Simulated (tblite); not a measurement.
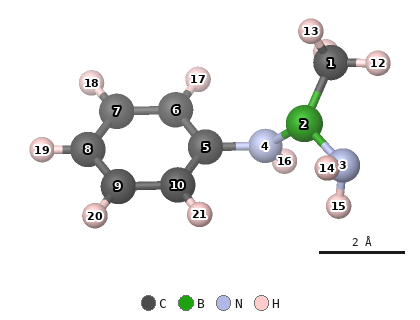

Fig. 1: The starting structure (ball-and-stick view, seen at a tilt; atoms are numbered from 1 in the order of the input). Bond lengths as drawn: B–C 1.61 Å, B–N 1.53 Å, C–C 1.38 to 1.40 Å, C–H 1.08 to 1.13 Å, C–N 1.41 Å and H–N 1.05 to 1.06 Å.

## Geometry relaxation, with input and output: C$_{7}$H$_{11}$BN$_{2}$ (part 1 of 2)

- system: C$_{7}$H$_{11}$BN$_{2}$
- method: GFN2-xTB geometry optimisation, gas phase (tblite 0.8.0)

It belongs to a series of runs on one base structure; here: constitutional isomer.

What the program printed
```
step      E/eV     max force
  0    -751.94469    3.122
  1    -752.32710    2.215
  2    -752.57535    1.067
  3    -752.64308    0.658
  4    -752.68968    0.607
  5    -752.72891    0.699
  6    -752.81336    1.272
  7    -752.89394    1.380
  8    -753.03324    1.270
  9    -753.13314    0.819
 10    -753.20389    1.378
 11    -753.31981    1.174
 12    -753.43482    0.660
 13    -753.51093    0.534
 14    -753.55701    0.585
 15    -753.60793    0.678
 16    -753.63486    0.505
 17    -753.65482    0.322
 18    -753.68226    0.408
 19    -753.69305    0.358
 20    -753.70264    0.199
 21    -753.70858    0.221
 22    -753.71574    0.314
 23    -753.72489    0.310
 24    -753.73349    0.268
 25    -753.74147    0.214
 26    -753.74885    0.230
 27    -753.75721    0.319
 28    -753.76516    0.300
 29    -753.77311    0.224
 30    -753.78141    0.273
 31    -753.79091    0.315
 32    -753.80142    0.325
 33    -753.81145    0.258
 34    -753.82106    0.290
 35    -753.83346    0.342
 36    -753.84992    0.337
 37    -753.86841    0.297
 38    -753.88564    0.245
 39    -753.90172    0.279
 40    -753.91717    0.297
 41    -753.93180    0.365
 42    -753.94414    0.221
 43    -753.95688    0.210
 44    -753.96442    0.193
 45    -753.97180    0.184
 46    -753.97879    0.194
 47    -753.98550    0.164
 48    -753.99241    0.180
 49    -753.99967    0.263
 50    -754.00590    0.176
 51    -754.01128    0.225
 52    -754.01578    0.173
 53    -754.02036    0.141
 54    -754.02530    0.180
 55    -754.03084    0.192
 56    -754.03484    0.128
 57    -754.03831    0.142
 58    -754.04246    0.163
 59    -754.04823    0.206
 60    -754.05563    0.248
 61    -754.06392    0.230
 62    -754.07289    0.213
 63    -754.08119    0.266
 64    -754.08970    0.273
 65    -754.09835    0.272
 66    -754.10666    0.208
 67    -754.11388    0.230
 68    -754.12246    0.208
 69    -754.13210    0.242
 70    -754.14267    0.230
 71    -754.14821    0.221
 72    -754.15392    0.211
 73    -754.15819    0.145
 74    -754.16282    0.159
 75    -754.16652    0.138
 76    -754.17004    0.118
 77    -754.17337    0.126
 78    -754.17676    0.136
 79    -754.18030    0.139
 80    -754.18413    0.176
 81    -754.18859    0.215
 82    -754.19265    0.122
 83    -754.19597    0.158
 84    -754.19846    0.147
 85    -754.20136    0.159
 86    -754.20430    0.129
 87    -754.20647    0.100
 88    -754.20792    0.105
 89    -754.20923    0.094
 90    -754.21028    0.074
 91    -754.21104    0.079
 92    -754.21159    0.066
 93    -754.21205    0.054
 94    -754.21246    0.039
 95    -754.21278    0.035
 96    -754.21302    0.030
 97    -754.21325    0.028
 98    -754.21348    0.030
 99    -754.21365    0.031
100    -754.21379    0.033
101    -754.21395    0.027
102    -754.21415    0.032
103    -754.21438    0.035
104    -754.21462    0.052
105    -754.21487    0.067
106    -754.21519    0.066
107    -754.21568    0.054
108    -754.21638    0.061
109    -754.21719    0.070
110    -754.21806    0.098
111    -754.21896    0.087
112    -754.21997    0.101
113    -754.22095    0.080
114    -754.22202    0.070
115    -754.22293    0.083
116    -754.22386    0.084
117    -754.22490    0.075
118    -754.22588    0.065
119    -754.22653    0.053
120    -754.22700    0.054
121    -754.22740    0.047
122    -754.22776    0.044
123    -754.22812    0.048
124    -754.22850    0.046
125    -754.22887    0.041
126    -754.22914    0.031
127    -754.22929    0.021
128    -754.22939    0.020
129    -754.22945    0.017
130    -754.22950    0.013
131    -754.22955    0.012
132    -754.22959    0.014
133    -754.22964    0.014
134    -754.22967    0.013
135    -754.22969    0.013
136    -754.22972    0.014
137    -754.22976    0.014
138    -754.22980    0.012
139    -754.22984    0.013
140    -754.22988    0.012
141    -754.22991    0.013
142    -754.22993    0.015
143    -754.22996    0.013
144    -754.22998    0.013
145    -754.23000    0.010
```

Trajectory as extended XYZ (Å, eV, eV/Å), 11 of the 146 frames kept, from step=0 to step=145
```
21
Properties=species:S:1:pos:R:3:forces:R:3 step=0 energy=-751.94469
C    -2.7597    0.8163    0.9615   -0.5990   0.2910  -0.5500
B    -1.9722    0.1620   -0.2760   -0.9460  -2.9420   0.4430
N    -2.8195   -0.2555   -1.4821    2.5120   0.7640  -0.2060
N    -0.8146   -0.7370    0.1577   -1.1420  -0.5940  -0.4080
C     0.5573   -0.4029    0.0950   -1.1830  -0.4780  -0.0270
C     1.2320   -0.1524    1.2730    0.8050   0.1620   0.8310
C     2.5842    0.1585    1.2139    0.3490   0.0260   0.3640
C     3.2606    0.2224   -0.0054   -0.3280  -0.0940   0.4990
C     2.5736   -0.0316   -1.1768   -0.3290   0.0860   0.0760
C     1.2073   -0.3406   -1.1227    1.1900   0.3520  -0.7190
H    -2.5124    0.3071    1.9165    0.0290   0.6840  -0.6920
H    -3.8691    0.6936    0.8067    1.1460   0.3340   0.1420
H    -2.5235    1.8925    0.9811   -0.2840  -0.4310   0.5190
H    -2.6075    0.4408   -2.2408   -0.7790  -0.9340   0.8410
H    -2.4991   -1.1853   -1.8438   -0.2690   1.1050   0.2890
H    -1.0540   -1.6900    0.5612    0.4640   1.8940  -0.6000
H     0.7042   -0.1982    2.2412    0.3430  -0.0060  -0.6920
H     3.1581    0.3476    2.1336   -0.4060  -0.0690  -0.4260
H     4.3143    0.4588   -0.0088   -0.0200  -0.0020  -0.0790
H     3.1209    0.0308   -2.1158   -0.3410  -0.1030   0.1140
H     0.7102   -0.5200   -2.0697   -0.2120  -0.0470   0.2810
21
Properties=species:S:1:pos:R:3:forces:R:3 step=14 energy=-753.55701
C    -2.6951    0.7932    0.8643   -0.3920   0.1270   0.2180
B    -1.9671   -0.1160   -0.2206    0.0620  -0.1470  -0.4480
N    -2.3959   -0.1579   -1.5517    0.1050  -0.5120   0.2620
N    -0.8177   -0.9697    0.1478   -0.0340   0.1120  -0.1810
C     0.5008   -0.5075    0.0590   -0.0860   0.2450   0.0500
C     1.1905   -0.2159    1.2357    0.3450  -0.1110   0.1940
C     2.5220    0.1466    1.2051    0.2770  -0.1320   0.0520
C     3.2111    0.2283    0.0011   -0.0740  -0.0160   0.1430
C     2.5129    0.0136   -1.1774    0.0850  -0.0440   0.1260
C     1.1668   -0.3159   -1.1478    0.1800  -0.0570  -0.1340
H    -2.5393    0.4565    1.8807    0.4220  -0.0710   0.2100
H    -3.7742    0.7970    0.7804   -0.3340  -0.0880  -0.4000
H    -2.4227    1.8483    0.8301    0.2840  -0.1390  -0.1110
H    -3.1968    0.3299   -1.9086   -0.0350   0.1570   0.0360
H    -2.1041   -0.9071   -2.1703    0.1260   0.4110   0.1420
H    -0.9109   -1.4478    1.0331   -0.2550   0.2110   0.2440
H     0.6978   -0.3015    2.1990   -0.0410  -0.0500  -0.1500
H     3.0406    0.3136    2.1438   -0.0280   0.0730  -0.1420
H     4.2761    0.4411   -0.0079   -0.2400   0.0270  -0.0290
H     3.0474    0.0588   -2.1203   -0.1890   0.0820   0.0570
H     0.6489   -0.4705   -2.0758   -0.1810  -0.0790  -0.1380
21
Properties=species:S:1:pos:R:3:forces:R:3 step=29 energy=-753.77311
C    -2.7687    0.7289    0.8354   -0.0100  -0.0490  -0.0980
B    -2.0042   -0.1740   -0.2372    0.1000  -0.0400  -0.1170
N    -2.4058   -0.2088   -1.5684    0.0440   0.1160  -0.1280
N    -0.8289   -0.8838    0.2639    0.0410   0.0710   0.0960
C     0.5108   -0.5373    0.1182    0.0200  -0.0150  -0.0420
C     1.2673   -0.3163    1.2748    0.0190   0.0390   0.0180
C     2.5886    0.0731    1.2089   -0.0170   0.0180  -0.0490
C     3.2026    0.2340   -0.0251    0.0350  -0.0970   0.0760
C     2.4744   -0.0008   -1.1811    0.0110   0.0800   0.0740
C     1.1432   -0.3755   -1.1135    0.0030   0.1070  -0.0680
H    -2.5602    0.4272    1.8608   -0.0450   0.0350  -0.0480
H    -3.8466    0.7961    0.7237   -0.0190  -0.0010  -0.0760
H    -2.3607    1.7339    0.7091   -0.1210   0.0170   0.1140
H    -3.1951    0.3152   -1.9155    0.0830  -0.0510   0.1560
H    -1.9327   -0.6882   -2.3182    0.0820  -0.0390   0.2050
H    -0.9719   -1.1217    1.2392   -0.0660   0.0180   0.0340
H     0.7824   -0.4096    2.2385    0.0410  -0.0560   0.0140
H     3.1211    0.2800    2.1298    0.0400  -0.0640  -0.1320
H     4.2427    0.5248   -0.0783   -0.0630   0.0250  -0.0300
H     2.9522    0.1373   -2.1447   -0.1050  -0.0690   0.0800
H     0.5806   -0.5175   -2.0207   -0.0720  -0.0450  -0.0780
21
Properties=species:S:1:pos:R:3:forces:R:3 step=44 energy=-753.96442
C    -2.9945    0.7018    0.7341   -0.0650  -0.0410   0.0140
B    -1.9444   -0.0771   -0.1880   -0.0840   0.1520   0.0840
N    -2.1316   -0.1295   -1.5687    0.0050  -0.0970  -0.0210
N    -0.8172   -0.6355    0.5137   -0.0330   0.0280  -0.0200
C     0.5354   -0.5115    0.2592   -0.0300  -0.0040  -0.0100
C     1.4207   -0.4378    1.3384    0.0370   0.0440  -0.0260
C     2.7306   -0.0543    1.1430    0.1200  -0.0310  -0.0880
C     3.1961    0.2327   -0.1328    0.0220  -0.1190  -0.0670
C     2.3644    0.0140   -1.2196   -0.0420  -0.0380  -0.0170
C     1.0530   -0.3728   -1.0270   -0.0440   0.0790  -0.0120
H    -2.9826    0.3302    1.7586   -0.1140  -0.0370  -0.0610
H    -4.0168    0.6448    0.3636    0.0420   0.0470   0.0590
H    -2.7292    1.7602    0.8057   -0.0370  -0.1290  -0.1320
H    -2.9243    0.2998   -2.0192    0.1160  -0.0570   0.0900
H    -1.5570   -0.6534   -2.2091   -0.0590   0.1000   0.0840
H    -0.9764   -0.6951    1.5109    0.0120  -0.0370   0.0180
H     1.0488   -0.6485    2.3327    0.0480   0.0700   0.0270
H     3.3962    0.0247    1.9906   -0.0060   0.0540   0.0070
H     4.1984    0.6033   -0.2912    0.0150  -0.0910   0.0730
H     2.7261    0.1488   -2.2318    0.0310   0.0390   0.1140
H     0.3954   -0.5280   -1.8638    0.0660   0.0680  -0.1170
21
Properties=species:S:1:pos:R:3:forces:R:3 step=58 energy=-754.04246
C    -3.1536    0.6490    0.7104    0.1280  -0.0670  -0.0420
B    -1.9723   -0.0619   -0.1002    0.0170   0.0070  -0.0420
N    -2.0844   -0.1474   -1.4842   -0.0530   0.0200  -0.0040
N    -0.8018   -0.5248    0.5936   -0.0200   0.0450  -0.0090
C     0.5459   -0.4363    0.2751   -0.0220   0.1610   0.0020
C     1.4718   -0.3952    1.3253   -0.0230  -0.0200  -0.0210
C     2.8038   -0.1111    1.1004    0.0050  -0.0560   0.0200
C     3.2709    0.1157   -0.1854   -0.0310  -0.0250   0.0330
C     2.3824    0.0079   -1.2404   -0.0120  -0.0070   0.0270
C     1.0470   -0.2732   -1.0198   -0.0370   0.0360   0.0010
H    -3.2921    0.2814    1.7207    0.0680  -0.0710   0.1050
H    -4.1141    0.5753    0.2104   -0.0320  -0.0160  -0.0720
H    -2.9169    1.7094    0.7881   -0.0340   0.0230   0.0430
H    -2.8557    0.2521   -1.9841   -0.0850  -0.0150  -0.0590
H    -1.4175   -0.6023   -2.0765   -0.0040  -0.0400  -0.1010
H    -0.9330   -0.6232    1.5920    0.0750   0.0430  -0.0030
H     1.1061   -0.5657    2.3309    0.1080   0.0630   0.0130
H     3.4800   -0.0475    1.9408    0.0200  -0.0240   0.0030
H     4.3046    0.3746   -0.3649   -0.0350  -0.0460   0.0460
H     2.7201    0.1668   -2.2559    0.0240  -0.0360   0.0420
H     0.3998   -0.3267   -1.8770   -0.0570   0.0240   0.0160
21
Properties=species:S:1:pos:R:3:forces:R:3 step=72 energy=-754.15392
C    -3.2773    0.4713    0.6447   -0.1010   0.0450   0.1800
B    -1.9539    0.0260   -0.1205   -0.0610  -0.0830   0.0000
N    -2.0994   -0.1922   -1.4900    0.0350   0.0640  -0.1410
N    -0.7530   -0.1191    0.6457    0.0070   0.0280   0.0410
C     0.5968   -0.1252    0.3414   -0.0440  -0.0780  -0.0190
C     1.5409   -0.2426    1.3701   -0.0070   0.0310  -0.0150
C     2.8932   -0.2469    1.0900    0.0080  -0.0070  -0.0340
C     3.3413   -0.1396   -0.2158    0.0090   0.0070  -0.0540
C     2.4206   -0.0074   -1.2418   -0.0540  -0.0090   0.0070
C     1.0672    0.0050   -0.9673   -0.0220   0.0490   0.0160
H    -3.4281   -0.0424    1.5901    0.0460  -0.0640   0.0630
H    -4.1826    0.3175    0.0558    0.1250   0.0620   0.0420
H    -3.2148    1.5327    0.8832   -0.0800   0.0170  -0.0150
H    -2.9902   -0.0100   -1.9214    0.0970  -0.0770  -0.0420
H    -1.4040   -0.5004   -2.1458    0.0080  -0.0350   0.0520
H    -0.9001   -0.1677    1.6462   -0.0030   0.1030  -0.0550
H     1.2178   -0.3071    2.4025   -0.0780  -0.0450  -0.0880
H     3.6112   -0.3352    1.8944   -0.0590   0.0060  -0.0010
H     4.3979   -0.1420   -0.4293    0.0590  -0.0200  -0.0150
H     2.7499    0.0859   -2.2691    0.0270   0.0170   0.0890
H     0.3574    0.1562   -1.7636    0.0900  -0.0130  -0.0120
```

The GFN2-xTB geometry optimisation behind this (21 atoms in its input) needed 1.9 s (wall time) on one thread of Arm Neoverse N1, with a peak memory of 0.18 GiB. The host was shared, so the time is rough.
